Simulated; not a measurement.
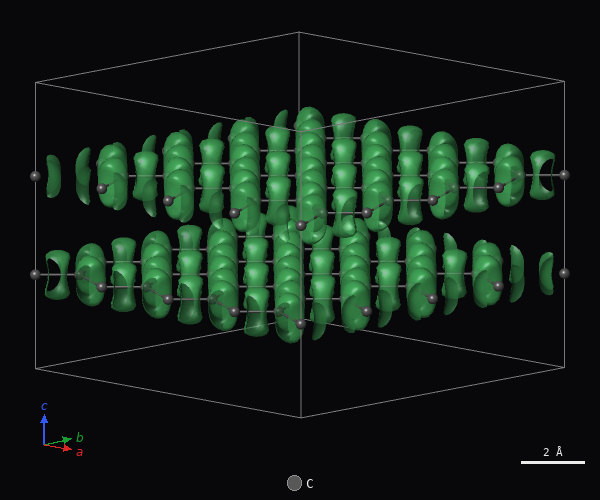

Figure. C. Isosurface of the electron localisation function at 0.7 (green), seen at an oblique angle. Only the valence region is drawn (cores and ρ < 0.01 e/Å³ removed). Sticks mark near contacts.

Level of theory: DFT LDA, scalar-relativistic, plane waves, PAW.

In a PAW calculation such maps are meaningful between the atoms, not at the nuclei.

Q: Identify the bonds, lone pairs and shells in this picture.

A: The surface consists of 96 regions between bonded C–C atoms (shared pairs), counted in one cell of 64 atoms. Counts are for one cell; the picture repeats the cell along the surface. Profiles from the grid: C–C (1.42 Å): the ELF peaks at about 0.95 between the atoms; localised, covalent bonding.

Timing: the LDA single point behind this (64 atoms in its input) took 8.8 min of wall time on 8 threads of Arm Neoverse V1, with a peak memory of 11 GiB. The host was shared, so the time is rough. The program was a development build.
